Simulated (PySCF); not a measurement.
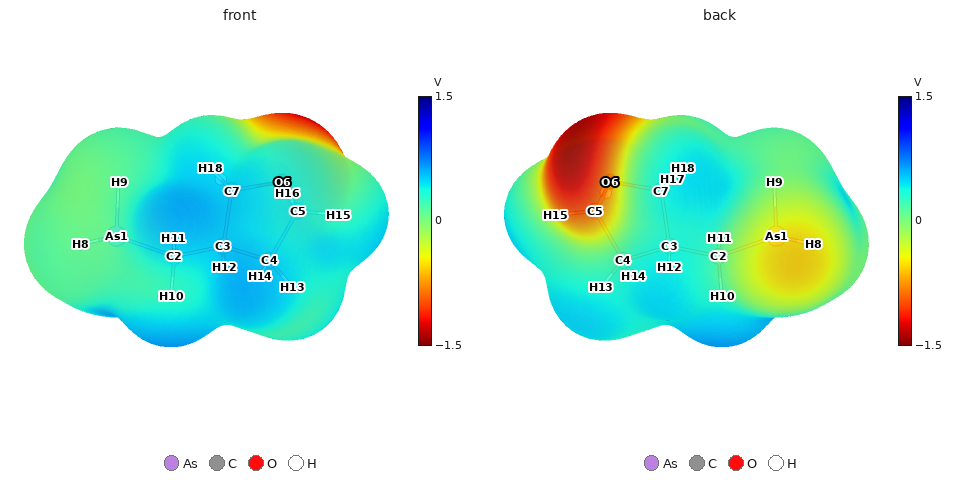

*C₅H₁₁AsO. The electrostatic potential painted on the density surface at 0.001 e/bohr³, seen from the front and from behind; the colour scale runs from red (negative) to blue (positive).*

Geometry: GFN2-xTB.

Level of theory: PySCF, B3LYP/def2-SVPD, SCF density, gas phase.

| atom | x (Å) | y (Å) | z (Å) |
| --- | --- | --- | --- |
| As | -2.9220 | -0.0828 | -0.5884 |
| C | -1.1636 | -0.8620 | -0.0780 |
| C | -0.0226 | -0.2630 | -0.8862 |
| C | 1.3677 | -0.8152 | -0.5059 |
| C | 2.1366 | 0.4335 | -0.0457 |
| O | 1.5142 | 1.5252 | -0.6843 |
| C | 0.1364 | 1.2516 | -0.6437 |
| H | -3.6498 | -0.7528 | 0.5462 |
| H | -2.7847 | 1.1446 | 0.2650 |
| H | -1.2126 | -1.9383 | -0.2743 |
| H | -0.9830 | -0.7252 | 0.9911 |
| H | -0.2111 | -0.4405 | -1.9504 |
| H | 1.8552 | -1.2652 | -1.3697 |
| H | 1.3092 | -1.5604 | 0.2859 |
| H | 3.1879 | 0.4335 | -0.3323 |
| H | 2.0608 | 0.5477 | 1.0468 |
| H | -0.3571 | 1.8641 | -1.4017 |
| H | -0.2700 | 1.5114 | 0.3492 |

Describe the electrostatic potential map.

The most negative region (about −1.4 V) lies over O6, the most positive (about +0.6 V) over As1, H10, H11 and H14. O6 is a likely acceptor of a hydrogen bond.

Time and hardware: the TDDFT B3LYP/def2-SVPD run behind this (18 atoms in its input) needed 2 min of wall time on one thread of Arm Neoverse N1, with a peak memory of 0.99 GiB. The host was shared with other jobs.
